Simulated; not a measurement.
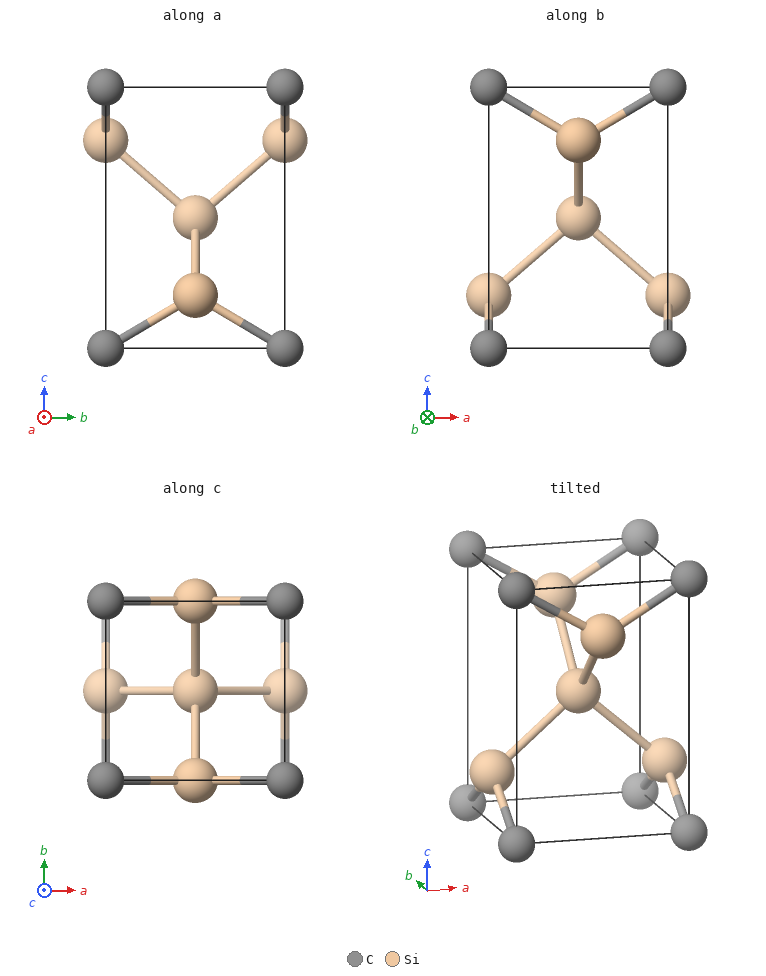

Ball-and-stick drawing of the structure, looking along the a axis, along the b axis, along the c axis and slightly off an axis. The frame is the conventional unit cell; atoms at its boundary are shown with their periodic copies.

Lattice parameters: a = 3.432 Å, b = 3.432 Å, c = 5.000 Å, α = 90.00°, β = 90.00°, γ = 90.00°. Put a along x and b in the xy plane.

From the views, write a POSCAR file, with free fractional coordinates to two decimals.

Answer.
```
C Si
1.0
     3.432    0.000    0.000
     0.000    3.432    0.000
     0.000    0.000    5.000
C Si
1 3
Direct
  0.00 0.00 0.00
  0.00 0.50 0.20
  0.50 0.50 0.50
  0.50 0.00 0.80
```

Source of the structure: a structure type filled with these elements by a generator (whether the compound takes this form wasn't checked). Earlier steps of the study may have refined or changed the cell and positions. The program was used for an electronic-structure calculation on it.
